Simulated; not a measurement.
**Ta: single-point calculation**

- system: Ta (Im-3m, 1 atom in the cell)
- method: DFT, LDA, all-electron LAPW

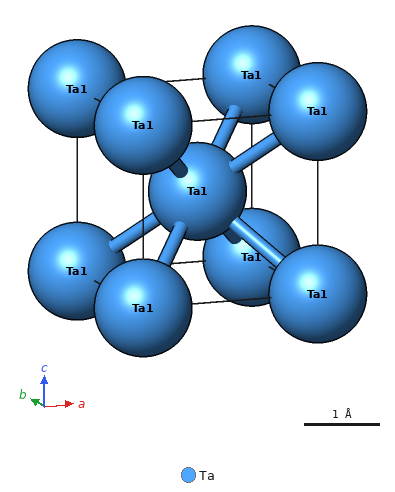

*The input geometry (ball-and-stick view of the cell 2 times as large as that of the calculation, set on its symmetry axes, seen slightly off an axis; atoms are numbered from 1 in the order of the input). An atom can appear more than once, as a periodic image.*

Near neighbours in the periodic cell (some may lie outside the picture): Ta has 8 Ta at 2.16 Å.

### The input
```yaml
crystal:
  lattice:
    - [-1.246417781, 1.246417781, 1.246417781]
    - [1.246417781, -1.246417781, 1.246417781]
    - [1.246417781, 1.246417781, -1.246417781]
  atoms:
    - { symbol: Xx, position: [0.0, 0.0, 0.0] }
kpoints:
  mp_grid: { grid: [16, 16, 16] }
  band_path:
    path:
      - [0.0, 0.0, 0.0]
      - [0.5, -0.5, 0.5]
      - [0.0, 0.0, 0.5]
      - [0.0, 0.0, 0.0]
      - [0.25, 0.25, 0.25]
      - [0.5, -0.5, 0.5]
      - [0.25, 0.25, 0.25]
      - [0.0, 0.0, 0.5]
    npoints: 8
scf:
  occupations: { method: fermi_dirac, width: 0.05 }
  max_iter: 100
hamiltonian:
  xc: lda
  pseudopotentials: { kind: all_electron, lapw: { basis_error: 0.001 } }
output:
  forces: true
  stress: true
  eigenvalues: true
  populations: true
```

Launch command:
```bash
dft run input.yaml --threads 1 --pin off --max-ram 2048MiB --backend cpu --events-out ev --progress --plain --runs-dir out
```

### Output
```
Error: YAML parse error: error: line 7 column 17: `Xx` is not an element symbol (H … Og, case-exact)
 --> <input>:7:17
  |
5 |     - [1.246417781, 1.246417781, -1.246417781]
6 |   atoms:
7 |     - { symbol: Xx, position: [0.0, 0.0, 0.0] }
  |                 ^ `Xx` is not an element symbol (H … Og, case-exact)
8 | kpoints:
9 |   mp_grid: { grid: [16, 16, 16] }
  |
```

### What the run reported

| quantity | value |
| --- | --- |
| outcome | refused by the program |
| space group (tolerance 0.01 Å) | Im-3m (229) |
| hardware | 1 thread of Intel Xeon @ 2.50GHz (Skylake/Cascade Lake), 32 GiB of memory available, shared host |

This input holds a deliberate fault: an unknown element (`crystal.atoms[0].symbol`). The program refused the input: “YAML parse error: error: line 7 column 17: `Xx` is not an element symbol (H … Og, case-exact) --> <input>:7:17 | 5 | - [1.246417781, 1.246417781, -1.246417781] 6 | atoms: 7 | - { symbol: Xx, position: [0.0, 0.0, 0.0] } | ^ `Xx` is not an element symbol (H … Og, case-exact) 8 | kpoints: 9 | mp_grid: { grid: [16, 16, 16] } |”

Run time: the run behind this lasted 0.03 s of wall time on one thread of Intel Xeon Platinum 8259CL (Skylake/Cascade Lake). The machine was shared, and the program was a development build.
